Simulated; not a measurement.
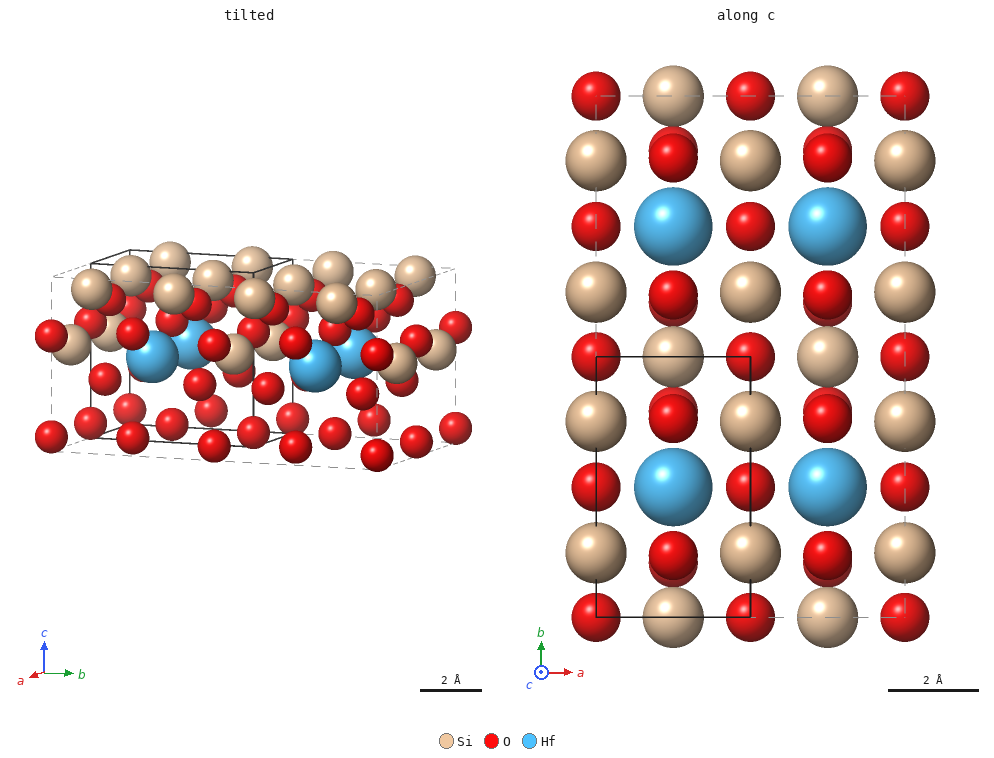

Structure drawing (spheres-only), viewed slightly off an axis and along the c axis. Shown are 2×2×1 repeats of the conventional unit cell, one of them outlined in solid lines.

HfSi3O8, space group Pmm2 (No. 25), a = 3.44 Å, b = 5.81 Å, c = 5.82 Å, α = 90.00°, β = 90.00°, γ = 90.00°.

Method: difference of finished runs, DFT, PBE0, plane waves, PAW; wavefunction cutoff 420 eV.

### Predict the gap.

An insulator at this level, with a gap of 6.43 eV.

Starting structure: a structure type filled with these elements by a generator (whether the compound takes this form wasn't checked). Earlier steps of the study may have refined or changed the cell and positions. The program was used for an electronic-structure calculation on it.
